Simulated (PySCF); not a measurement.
**C$_{3}$H$_{11}$NOSi$_{4}$: density, localisation and related maps**

Input file:

```
{"job": {"kind": "nmr", "xc": "PBE0", "basis": "pcSseg-1"}, "charge": 0, "multiplicity": 1}
C      2.494937     0.410003     1.880725
C      2.547156    -0.232102     0.870293
C      2.518185    -0.977955    -0.356418
Si     0.762502    -0.844906    -1.142734
Si     0.111084     1.431319    -1.232263
Si    -1.361267     1.044804     0.594946
N     -3.058355     1.363053     0.458232
Si    -0.910410    -1.257742     0.470138
O     -2.250597    -1.854048    -0.283826
H      2.505601     0.960261     2.773114
H      3.268527    -0.575795    -1.038678
H      2.784609    -2.016411    -0.152362
H      0.913167    -1.657928    -2.376955
H      1.178503     2.434473    -1.092674
H     -0.521208     1.839006    -2.503316
H     -1.034907     1.789017     1.823668
H     -3.396457     2.310566     0.402857
H     -3.596252     0.772520    -0.154709
H     -0.643095    -2.160553     1.605815
H     -2.316869    -2.766903    -0.548890
```

Run with:

```sh
OMP_NUM_THREADS=1 python probes_run.py task.json out
```

Geometry: GFN2-xTB.

Computed with PySCF, PBE0/pcSseg-1, SCF density, gas phase, non-relativistic.

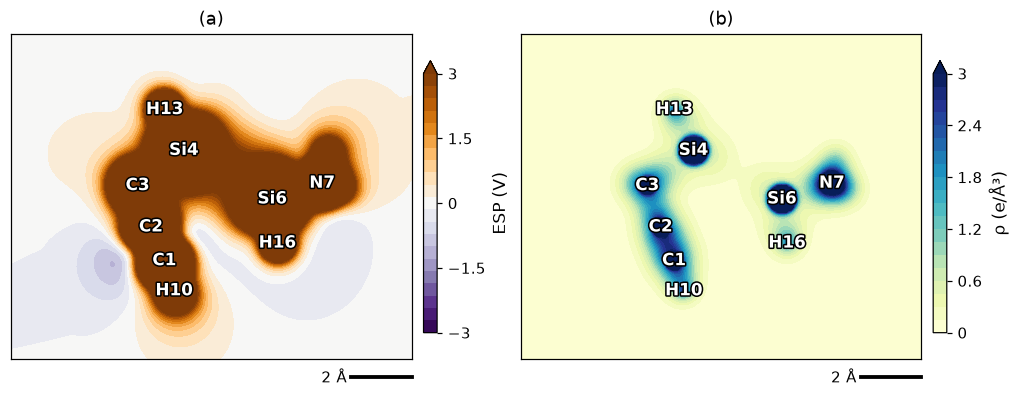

Figure 1. (a) electrostatic potential; (b) electron density on the plane of atoms C2, C3 and Si4.

Interpret the plot.

Answer. Atoms in the plane: C, Si, N and H. C–C (1.20 Å): ρ at the midpoint is about 2.7 e/Å³. Si–N (1.73 Å): ρ is about 1.1 e/Å³ halfway. C–Si (1.93 Å): ρ at the midpoint is about 0.85 e/Å³. In this plane, outside the dense part of the molecule, the potential is most negative (−1.0 V) near C1.

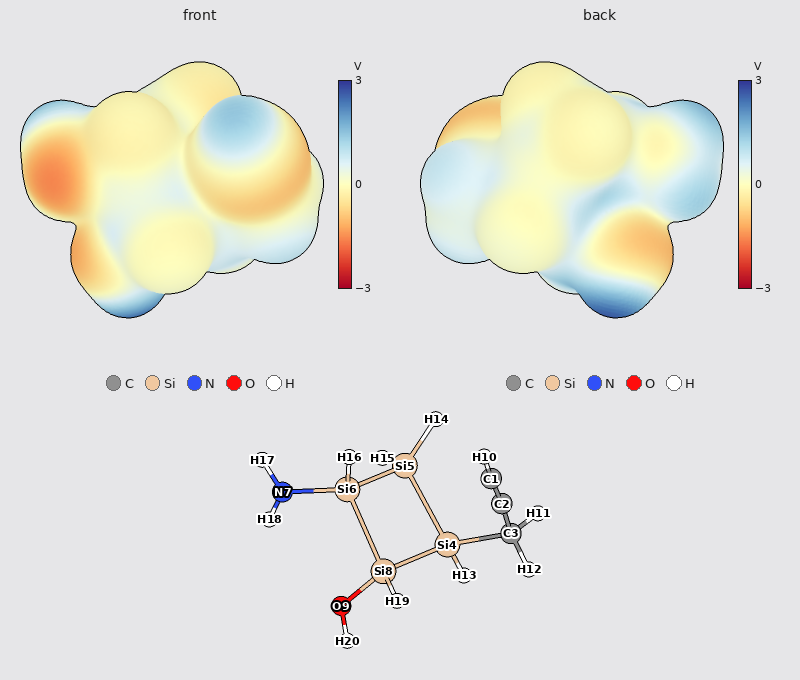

Figure 2. The molecular electrostatic potential painted on the density surface at 0.002 e/bohr³, seen from the front and from behind; the colour scale runs from red (negative) to blue (positive). The bare structure is drawn below in the same view.

Where is the surface potential most negative and most positive?

Answer. The most negative region (about −1.5 V) lies over N7, the most positive (about +2.5 V) over H20. N7 is a likely acceptor of a hydrogen bond.

Cost: a run of the PBE0/pcSseg-1 NMR shielding calculation behind this (20 atoms in its input) took 2.2 min of wall time on one thread of Arm Neoverse N1, with a peak memory of 1.1 GiB. The host was shared with other jobs, which can slow a run.
